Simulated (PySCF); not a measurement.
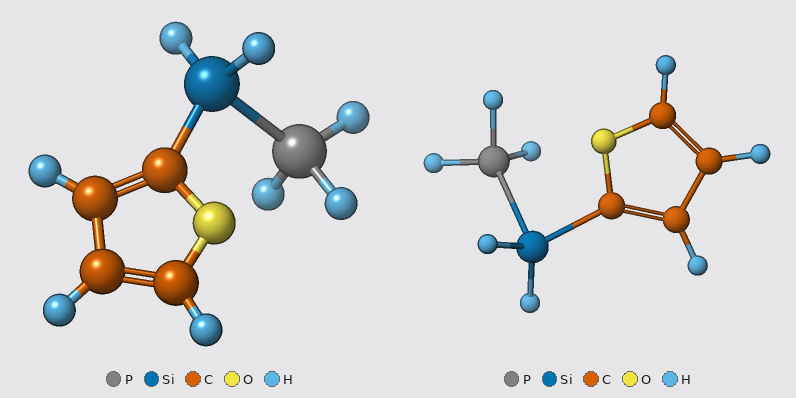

Both panels show the same species.

Charge +1, singlet. Geometry: an image of a reaction path computed with GFN2-xTB, not a minimum.

Count the atoms of each element.

Answer. C₄H₈OPSi⁺, 15 atoms: 4 carbon, 8 hydrogen, 1 oxygen, 1 phosphorus and 1 silicon.

Name functional groups in it.

Answer. Among them: Si–H bond.

Describe its rings.

Answer. Independent rings (smallest set): 1 of 5 members, 1 of them aromatic.

Timing: the PBE0/pcSseg-1 NMR shielding run behind this (15 atoms in its input) took 16 s of wall time on one thread of Intel Xeon Platinum 8488C, with a peak memory of 0.82 GiB. The host was shared, so the time is rough.
